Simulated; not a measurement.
# NbTe₂: zone-centre modes as displacements

A single layer of NbTe₂ with a hexagonal cell, 3.7 Å from its lowest to its highest nuclei, with a = 3.694 Å in the plane. The arrows show how the atoms move in three of the vibrations at the zone centre; half a period later all arrows turn round. Modes computed with PBE by linear response (a plane-wave cutoff of 420 eV and 18 × 18 × 1 k-points).

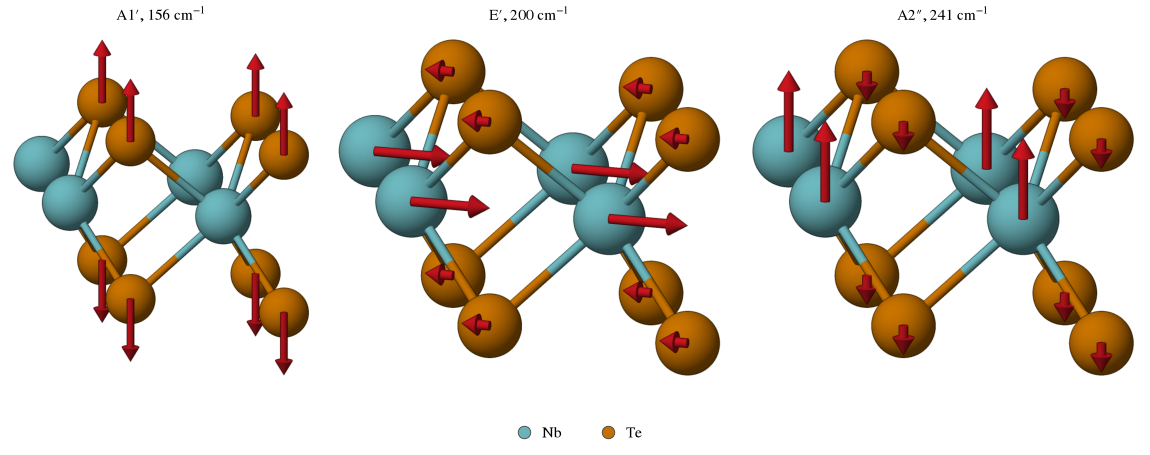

The A1′ mode at 156 cm⁻¹: only Te atoms move. The E′ mode at 200 cm⁻¹ is twofold, so the motion can also point elsewhere; in it Nb has 73 % of the kinetic energy. The A2″ mode at 241 cm⁻¹: Nb has 73 % of the kinetic energy.

Away from the zone centre this structure has imaginary frequencies with PBE, so it isn't stable at this level.

Measured cost: 98 s on 8 threads of Arm Neoverse V2, shared host (DFPT phonons, PBE, NbTe2, 3 atoms, k-mesh 18×18×1, cutoff 420 eV).
